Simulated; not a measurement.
**Nudged elastic band, with input and output: BSiNH₇ClO₂ (part 2 of 2)**

BSiNH₇ClO₂; RKS PBE/def2-SVP. One setting was made poor on purpose. It belongs to a series of runs on one base structure; here: band between the two ends.

Geometry of the input (Å):
```
B  0.1938  -0.6703  0.4092
N  0.1639  -0.1080  1.7172
H  -0.6325  -0.2584  2.3368
H  1.0411  0.0764  2.2091
O  1.3694  -0.7321  -0.2764
H  1.2498  -1.0441  -1.1901
Cl -1.3501  -1.2138  -0.3234
O  -0.5501  2.5312  0.6643
Si -2.1445  2.6961  0.1776
H  -2.4263  2.0534  -1.1590
H  -3.1124  2.1041  1.1784
H  -2.4122  4.1687  0.0525
H  -0.3020  1.6589  1.0552
```

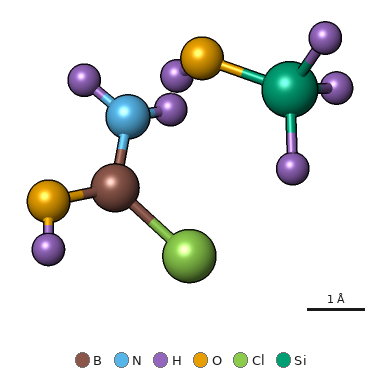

Fig. 1: The input geometry (ball-and-stick view, seen at a tilt).

```
Total energy: -26750.98143002 eV, -983.0804350866 hartree
Atom 0 at    -0.052593    -0.054974     0.392547 Å, force     0.012783     0.073325    -0.029815 eV/Å
Atom 1 at     0.139396    -0.019471     1.917171 Å, force    -0.010533    -0.088607     0.022506 eV/Å
Atom 2 at    -0.460712    -0.666131     2.439533 Å, force     0.029712     0.011887     0.018817 eV/Å
Atom 3 at     1.116869    -0.127042     2.212606 Å, force    -0.009724    -0.000252    -0.005056 eV/Å
Atom 4 at     1.133962    -0.101039    -0.318587 Å, force     0.006536     0.038566    -0.008906 eV/Å
Atom 5 at     0.982082    -0.121940    -1.278774 Å, force     0.001414    -0.031216     0.022766 eV/Å
Atom 6 at    -1.483945    -1.055368    -0.197778 Å, force    -0.038142    -0.035468     0.002556 eV/Å
Atom 7 at    -0.635105     1.603689     0.505295 Å, force     0.118495    -0.126762     0.125043 eV/Å
Atom 8 at    -2.019052     2.446966     0.008846 Å, force    -0.113830     0.084230    -0.031527 eV/Å
Atom 9 at    -2.775811     1.638408    -1.002105 Å, force     0.013597     0.005093    -0.006163 eV/Å
Atom 10 at    -2.881876     2.718831     1.212200 Å, force    -0.008858    -0.008536    -0.014415 eV/Å
Atom 11 at    -1.604434     3.757782    -0.598233 Å, force     0.002048     0.001957     0.008109 eV/Å
Atom 12 at    -0.370881     1.242490     1.558681 Å, force    -0.003498     0.075783    -0.103916 eV/Å
Dipole moment:     0.082375     0.096620     0.301403 e Å
this run last wrote the band of iteration 18 to [file]
```

**The last band as extended XYZ (Å, eV, eV/Å)**
```
13
Properties=species:S:1:pos:R:3:forces:R:3 image=0 energy=-26751.58686
B     0.1938   -0.6703    0.4092   -0.0034   0.0286  -0.0103
N     0.1639   -0.1080    1.7172   -0.0002  -0.0071   0.0033
H    -0.6325   -0.2584    2.3368    0.0001  -0.0003   0.0010
H     1.0411    0.0764    2.2091   -0.0001  -0.0020   0.0000
O     1.3694   -0.7321   -0.2764    0.0020  -0.0097   0.0041
H     1.2498   -1.0441   -1.1901    0.0000  -0.0009  -0.0015
Cl   -1.3501   -1.2138   -0.3234    0.0020  -0.0083   0.0038
O    -0.5501    2.5312    0.6643   -0.0087  -0.0021   0.0036
Si   -2.1445    2.6961    0.1776    0.0067  -0.0048  -0.0068
H    -2.4263    2.0534   -1.1590   -0.0011   0.0020   0.0079
H    -3.1124    2.1041    1.1784    0.0047   0.0083  -0.0064
H    -2.4122    4.1687    0.0525   -0.0026  -0.0054   0.0047
H    -0.3020    1.6589    1.0552    0.0006   0.0018  -0.0035
13
Properties=species:S:1:pos:R:3:forces:R:3 image=1 energy=-26751.58292
B     0.2341   -0.6735    0.3808    0.0002   0.0008   0.0041
N     0.1144   -0.1723    1.7100    0.0002  -0.0038  -0.0047
H    -0.6894   -0.4138    2.2899    0.0001   0.0046   0.0006
H     0.9600    0.0383    2.2451   -0.0009   0.0015  -0.0007
O     1.4379   -0.6257   -0.2542    0.0043   0.0002   0.0006
H     1.3779   -0.8988   -1.1861   -0.0033  -0.0046   0.0008
Cl   -1.2340   -1.3041   -0.4316   -0.0012  -0.0003  -0.0010
O    -0.5627    2.4457    0.5948    0.0087   0.0100   0.0033
Si   -2.1665    2.7332    0.2074   -0.0090  -0.0256  -0.0003
H    -2.6784    1.8423   -0.8982    0.0045   0.0067  -0.0115
H    -3.0880    2.5387    1.3910    0.0004   0.0101   0.0047
H    -2.2518    4.1603   -0.2493   -0.0028  -0.0005   0.0079
H    -0.3656    1.5919    1.0515   -0.0013   0.0009  -0.0037
13
Properties=species:S:1:pos:R:3:forces:R:3 image=2 energy=-26751.56436
B     0.2037   -0.6223    0.3950    0.0062   0.0081   0.0042
N     0.1402   -0.2825    1.7784   -0.0053  -0.0223  -0.0145
H    -0.5969   -0.6544    2.3773   -0.0060   0.0108  -0.0020
H     1.0039   -0.0586    2.2781   -0.0057   0.0114  -0.0040
O     1.3521   -0.4047   -0.3028    0.0082  -0.0193   0.0030
H     1.2348   -0.5406   -1.2587    0.0089  -0.0237  -0.0088
Cl   -1.2671   -1.2825   -0.3920    0.0109  -0.0150   0.0016
O    -0.5751    2.3232    0.6517    0.0179   0.0077   0.0233
Si   -2.1293    2.7115    0.1625   -0.0123  -0.0055  -0.0316
H    -2.7237    1.6967   -0.7830   -0.0025  -0.0128   0.0129
H    -3.0812    2.8570    1.3271   -0.0082   0.0102  -0.0026
H    -2.0250    4.0207   -0.5623   -0.0140   0.0305   0.0300
H    -0.4486    1.4985    1.1801    0.0019   0.0200  -0.0115
13
Properties=species:S:1:pos:R:3:forces:R:3 image=3 energy=-26751.43781
B     0.1095   -0.4650    0.4415    0.1010  -0.1909   0.0947
N     0.1909   -0.2670    1.8602    0.0014  -0.1384  -0.0344
H    -0.4627   -0.7335    2.4885   -0.0088  -0.0328   0.0070
H     1.1098   -0.1008    2.2766    0.0083   0.0211   0.0084
O     1.1965   -0.2098   -0.3342    0.0567  -0.0531  -0.0162
H     0.9883   -0.1956   -1.2840   -0.0154  -0.0452   0.0035
Cl   -1.4221   -1.1240   -0.2308    0.0227  -0.0328  -0.0159
O    -0.5680    2.0338    0.5773    0.0091   0.2191   0.0210
Si   -2.0610    2.5833    0.0570    0.0075   0.0734   0.0530
H    -2.7362    1.6553   -0.9222    0.0287   0.0106   0.0241
H    -2.9963    2.7988    1.2189   -0.0699   0.0310   0.0033
H    -1.7831    3.8856   -0.6321   -0.0924   0.0611  -0.0280
H    -0.4777    1.4010    1.3345   -0.0488   0.0771  -0.1205
13
Properties=species:S:1:pos:R:3:forces:R:3 image=4 energy=-26750.98139
B    -0.0526   -0.0550    0.3925    0.0128   0.0733  -0.0298
N     0.1394   -0.0195    1.9172   -0.0105  -0.0886   0.0225
H    -0.4607   -0.6661    2.4395    0.0297   0.0119   0.0188
H     1.1169   -0.1270    2.2126   -0.0097  -0.0003  -0.0051
O     1.1340   -0.1010   -0.3186    0.0065   0.0386  -0.0089
H     0.9821   -0.1219   -1.2788    0.0014  -0.0312   0.0228
Cl   -1.4839   -1.0554   -0.1978   -0.0381  -0.0355   0.0026
O    -0.6351    1.6037    0.5053    0.1185  -0.1268   0.1250
Si   -2.0191    2.4470    0.0088   -0.1138   0.0842  -0.0315
H    -2.7758    1.6384   -1.0021    0.0136   0.0051  -0.0062
H    -2.8819    2.7188    1.2122   -0.0089  -0.0085  -0.0144
H    -1.6044    3.7578   -0.5982    0.0020   0.0020   0.0081
H    -0.3709    1.2425    1.5587   -0.0035   0.0758  -0.1039
13
Properties=species:S:1:pos:R:3:forces:R:3 image=5 energy=-26751.87816
B    -0.1423    0.1689    0.2936   -0.1302   0.2491  -0.1564
N     0.1263    0.0569    1.9111   -0.0011   0.0510   0.0696
H    -0.4634   -0.6302    2.3991   -0.0229   0.0420  -0.0422
H     1.1188   -0.0776    2.1518   -0.0232   0.0301  -0.0563
O     1.1024   -0.1138   -0.3077   -0.0660   0.0219  -0.0056
H     1.0077   -0.0967   -1.2755    0.0677   0.0138   0.0142
Cl   -1.5252   -1.0646   -0.1204   -0.0366   0.0132   0.0668
O    -0.6063    1.5552    0.2402    0.0171  -0.0912  -0.2799
Si   -2.0183    2.3930   -0.0677    0.0272  -0.0541  -0.0706
H    -2.8885    1.6477   -1.0323   -0.1018   0.0418  -0.0762
H    -2.8055    2.6542    1.2032    0.0813  -0.0776  -0.0375
H    -1.6370    3.7361   -0.6276   -0.0199  -0.0048  -0.0119
H    -0.1809    1.0332    2.0835    0.2083  -0.2352   0.5860
13
Properties=species:S:1:pos:R:3:forces:R:3 image=6 energy=-26752.07393
B    -0.1640    0.2315    0.2906   -0.0401   0.0072  -0.0758
N     0.1450    0.1076    1.9199    0.0363  -0.0023   0.0692
H    -0.5737   -0.4726    2.3761   -0.0059   0.0115  -0.0035
H     1.0729   -0.3208    2.0526   -0.0019  -0.0121  -0.0093
O     1.0539   -0.1877   -0.2918   -0.0254   0.0042   0.0789
H     1.0875    0.1108   -1.2150    0.0127  -0.0058  -0.0730
Cl   -1.6335   -1.0018    0.0768   -0.0139   0.0144   0.0052
O    -0.5618    1.5732    0.0257    0.0697   0.0320   0.0164
Si   -2.0389    2.3393   -0.1416   -0.0722  -0.0797  -0.0668
H    -2.9352    1.6902   -1.1561   -0.0039  -0.0006  -0.0253
H    -2.7750    2.4001    1.1788    0.0302   0.0224  -0.0123
H    -1.7356    3.7406   -0.5954   -0.0073   0.0097   0.0642
H     0.1464    1.0519    2.3308    0.0218  -0.0013   0.0321
13
Properties=species:S:1:pos:R:3:forces:R:3 image=7 energy=-26752.10776
B    -0.1589    0.2685    0.2960   -0.0067   0.0050  -0.0052
N     0.1863    0.1324    1.9185    0.0089   0.0003   0.0098
H    -0.6591   -0.1347    2.4426   -0.0055   0.0156   0.0018
H     0.9061   -0.5930    2.0504   -0.0053  -0.0116  -0.0014
O     1.0372   -0.1745   -0.3088    0.0023  -0.0005   0.0016
H     1.0582    0.1049   -1.2395   -0.0049  -0.0047  -0.0030
Cl   -1.6569   -0.9407    0.1242   -0.0016   0.0052   0.0015
O    -0.5473    1.6145    0.0480    0.0085   0.0029   0.0073
Si   -2.0676    2.2954   -0.1482   -0.0086  -0.0062  -0.0147
H    -2.8371    1.7257   -1.3053    0.0054  -0.0006  -0.0098
H    -2.8947    2.1743    1.1093   -0.0048  -0.0066  -0.0041
H    -1.8249    3.7575   -0.4056   -0.0056   0.0014   0.0182
H     0.5466    1.0319    2.2697    0.0178  -0.0001  -0.0020
13
Properties=species:S:1:pos:R:3:forces:R:3 image=8 energy=-26752.12235
B    -0.1555    0.3004    0.3141   -0.0018   0.0016   0.0007
N     0.2445    0.1396    1.9167   -0.0054   0.0026  -0.0086
H    -0.5956    0.2090    2.5075    0.0012  -0.0014   0.0011
H     0.6804   -0.7808    2.0727   -0.0007   0.0002  -0.0012
O     1.0253   -0.1194   -0.3345    0.0074  -0.0075   0.0048
H     0.9962    0.1296   -1.2733   -0.0059   0.0069  -0.0019
Cl   -1.6407   -0.9241    0.1678    0.0017   0.0000   0.0030
O    -0.5718    1.6465    0.1181    0.0025   0.0025   0.0027
Si   -2.1084    2.2663   -0.1491   -0.0022  -0.0016  -0.0002
H    -2.7221    1.7878   -1.4351    0.0016  -0.0011  -0.0009
H    -3.0466    1.9704    0.9944    0.0002   0.0019   0.0011
H    -1.9324    3.7585   -0.2273   -0.0001  -0.0013  -0.0022
H     0.9146    0.8782    2.1794    0.0015  -0.0027   0.0015
```

**Summary**

```json
{"quantity": "outcome", "value": "converged"}
{"quantity": "highest image above the start", "value": "0.606 eV"}
{"quantity": "highest image above the end", "value": "1.141 eV"}
{"quantity": "hardware", "value": "4 threads of Intel Xeon (Granite Rapids), 32 GiB of memory available, shared host"}
{"quantity": "wall time", "value": "1.7 min (CPU time 6.1 min)"}
{"quantity": "peak memory", "value": "0.2 GiB"}
```

**Notes**

A deliberately poor setting: loose force. Whether the highest image is a saddle point, and of what order, was not checked.
